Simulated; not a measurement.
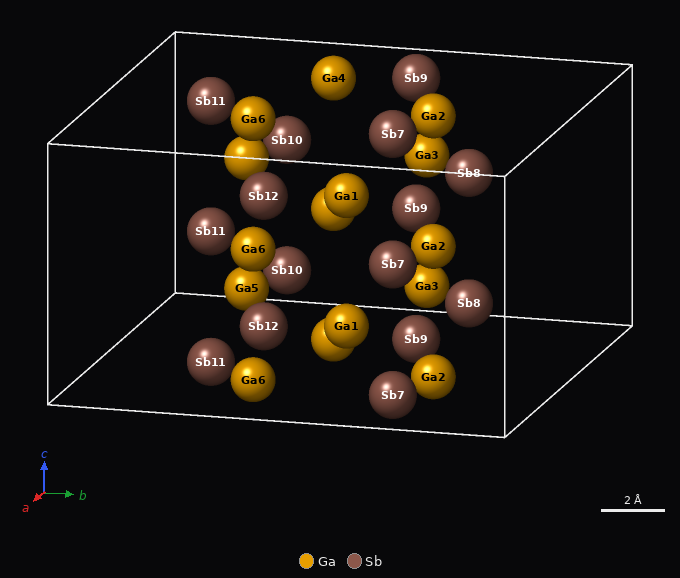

**Figure 1.** The input geometry (spheres-only view of the 2 repeat of the cell, with the vacuum cut short, seen slightly off an axis; atoms are numbered from 1 in the order of the input).

**Run report: GaSb, single-point calculation**

GaSb (12 atoms in the cell), set up with DFT, PBE, plane waves, PAW, Ueff = 4 eV on Sb f.

Input file:
```yaml
crystal:
  lattice:
    - [16.0, 0.0, 0.0]
    - [0.0, 16.6, 0.0]
    - [0.0, 0.0, 4.2894798525]
  atoms:
    - { symbol: Ga, position: [0.695504906, 0.5668212829, 0.5] }
    - { symbol: Ga, position: [0.5377402962, 0.6964988676, 0.0] }
    - { symbol: Ga, position: [0.3422672714, 0.629706776, 0.5] }
    - { symbol: Ga, position: [0.304495094, 0.4331787171, 0.0] }
    - { symbol: Ga, position: [0.4622597038, 0.3035011324, 0.5] }
    - { symbol: Ga, position: [0.6577327286, 0.370293224, 0.0] }
    - { symbol: Sb, position: [0.6977430718, 0.6599239815, 0.0] }
    - { symbol: Sb, position: [0.4551935012, 0.7449112654, 0.5] }
    - { symbol: Sb, position: [0.2574697419, 0.5850646228, 0.0] }
    - { symbol: Sb, position: [0.3022569282, 0.3400760185, 0.5] }
    - { symbol: Sb, position: [0.5448064988, 0.2550887346, 0.0] }
    - { symbol: Sb, position: [0.7425302581, 0.4149353772, 0.5] }
basis:
  ecutwfc: 420
kpoints:
  mp_grid: { grid: [1, 1, 11] }
hamiltonian:
  xc: pbe
  hubbard: { sites: [{ species: Sb, l: f, u_eff: 4.0 }] }
scf:
  occupations: { method: gaussian, width: 0.05 }
  max_iter: 80
output:
  forces: true
  eigenvalues: true
  stress: true
```

Machine: 4 threads of Arm Neoverse V1, 24 GiB of memory available, shared host.

Command:
```bash
dft run input.yaml --threads 4 --pin off --max-ram 11264MiB --backend cpu --events-out ev --progress --plain --runs-dir out
```

Log:
```
Error: inconsistent input (hamiltonian.hubbard.sites[].l, hamiltonian.hubbard.sites[].shell): the file of Sb doesn't list 4f, and it can't be added: PBE doesn't bind the shell 4f of the free atom, whose level lies at +1.08 eV. Type an atom or ion with it (hamiltonian.pseudopotentials.projection_atoms), take another file or name another shell
```

Outcome:

```csv
quantity,value
outcome,refused by the program
```

What went wrong:

This input holds a deliberate fault: a U on a shell that isn't there (`hamiltonian.hubbard`). The program refused the input: “inconsistent input (hamiltonian.hubbard.sites[].l, hamiltonian.hubbard.sites[].shell): the file of Sb doesn't list 4f, and it can't be added: PBE doesn't bind the shell 4f of the free atom, whose level lies at +1.08 eV …”

Time and hardware: the run behind this (12 atoms in its input) lasted 0.12 s of wall time on 4 threads of Arm Neoverse V1. The machine was shared, and the program was a development build.
